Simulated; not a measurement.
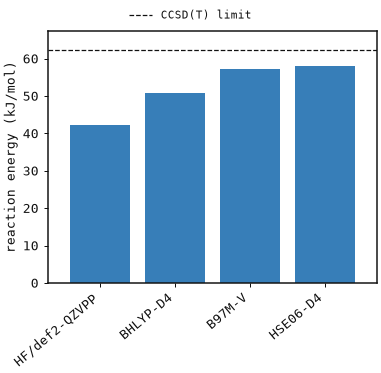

Electronic reaction energy of C₃H₁₀BN (BN(C)CC) + AlH₂O₂Br ([OH][Al]([OH])[Br]) → CH₄AlBrO₂ (C[O][Al]([OH])[Br]) + C₂H₈BN (BN(C)C) (SMILES in brackets) at several levels (functionals in def2-TZVPP unless a basis is named), isolated molecules at PBE0-D4 triple-zeta geometries, minima by their frequencies, no zero-point or thermal terms. The line is frozen-core CCSD(T) at the basis limit (MP2 extrapolated from triple and quadruple zeta, plus CCSD(T) less MP2 in a smaller set).

> What do zero-point energy and temperature add?

Zero-point change −0.7 kJ/mol; at 298.15 K and 1 bar the CCSD(T) limit plus thermal terms gives an enthalpy of reaction of 63.3 and a free energy of 58.3 kJ/mol (harmonic PBE0-D4 modes, ideal gas).

> Which level comes closest to the line (CCSD(T) limit), and which misses most?

Closest HSE06-D4 (58.0 kJ/mol), against 62.3 kJ/mol; farthest HF/def2-QZVPP (42.2 kJ/mol).

Note: no scalar relativity up to krypton; outer-core shells are correlated without core-valence functions, which makes the correlated values less sure; one conformer of each flexible molecule.
